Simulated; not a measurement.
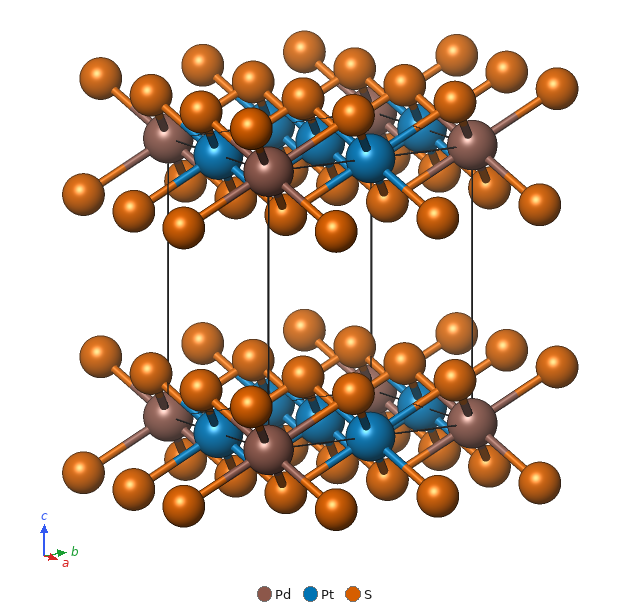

This ball-and-stick model is shown slightly off an axis. The lines enclose the conventional unit cell; boundary atoms appear with their images. Every bond is drawn to its end, so some atoms lie outside the box.

PdPt₃S₈, space group P-3m1 (No. 164), a = 7.144 Å, b = 7.144 Å, c = 6.460 Å, α = 90.00°, β = 90.00°, γ = 120.00°. Provenance: a structure type filled with these elements by a generator (whether the compound takes this form wasn't checked). Earlier steps of the study, as a rule a relaxation of our own, may have changed the cell and positions, so they can lie some per cent off the listed ones. It was the input of a calculation with the program.

This one geometry was computed with an electronic-structure code (DFT, plane waves, PAW) at three levels of theory: r2SCAN, PBE and PBEsol.

Which level gives the highest pressure at this volume, and what does that say about its equilibrium volume?

Highest: PBE (0.0 GPa), which points to the largest equilibrium volume. Lowest, with the smallest volume: PBEsol (-3.5 GPa). Levels within 0.5 GPa of each other can't be told apart.

How does the band gap change with the level of theory?

PBEsol: a gap of 1.05 eV, indirect; PBE: a gap of 1.08 eV, indirect; r2SCAN: a gap of 1.23 eV, indirect.

Collect the results in a table.

| level | cutoff (eV) | k-mesh of the run's cell | gap (eV) | pressure (GPa) |
| --- | --- | --- | --- | --- |
| r2SCAN | 500 | 6×6×4 | 1.23 | -1.9 |
| PBE | 420 | 6×6×4 | 1.08 | 0.0 |
| PBEsol | 420 | 6×6×4 | 1.05 | -3.5 |

Gaps are taken on the k-mesh, the band path or extra points of each run.

Wall-clock times with 12 atoms in the input: PBE single point, 44 s; PBEsol single point, 44 s; r2SCAN single point, 70 s. They ran on 4 threads of Intel Xeon Platinum 8259CL (Skylake/Cascade Lake). Launch command: `dft run input.yaml --threads 4 --pin off --max-ram 8192MiB --backend cpu --events-out ev --progress --plain --runs-dir out`. The times give a sense of scale, and aren't a controlled comparison. The hosts were shared, so the times are rough. The program was a development build.
